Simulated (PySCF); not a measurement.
BO (charge +1)

| atom | x (Å) | y (Å) | z (Å) |
| --- | --- | --- | --- |
| B | 0.0000 | 0.0000 | -0.7031 |
| O | 0.0000 | 0.0000 | 0.4839 |

Theory: PBE0/def2-TZVPPD, non-relativistic Hamiltonian with scalar-relativistic core potentials where named, at a bond length of 1.187 Å (PySCF).

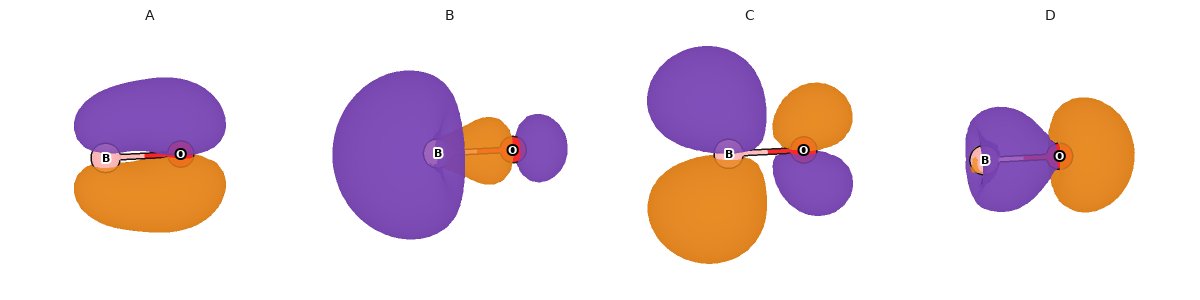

Figure 1. Four frontier orbitals, each drawn at the value that holds 80 % of its norm (orange and purple are the two phases), in no order; of a degenerate pair one member is drawn.

Question: Name the orbitals and rank them from lowest to highest energy.

Answer: Orbital D: σ, occupied, −21.60 eV; mainly on O (80 %).
Orbital A: π, occupied, −20.00 eV; mainly on O (70 %).
Orbital B: σ, empty, −16.00 eV; mainly on B (85 %).
Orbital C: π, empty, −8.90 eV; mainly on B (80 %).

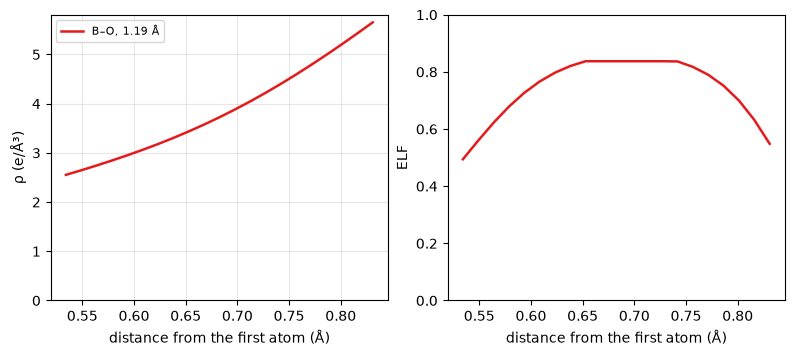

Figure 2. Total electron density and electron localisation function along straight lines between neighbouring atoms. The curves leave out the atomic cores.

Question: What kind of bonding do the profiles show?

Answer: B–O (1.19 Å): ρ at the midpoint is about 3 e/Å³; the ELF peaks at about 0.85 between the atoms; a short, strongly polar bond.
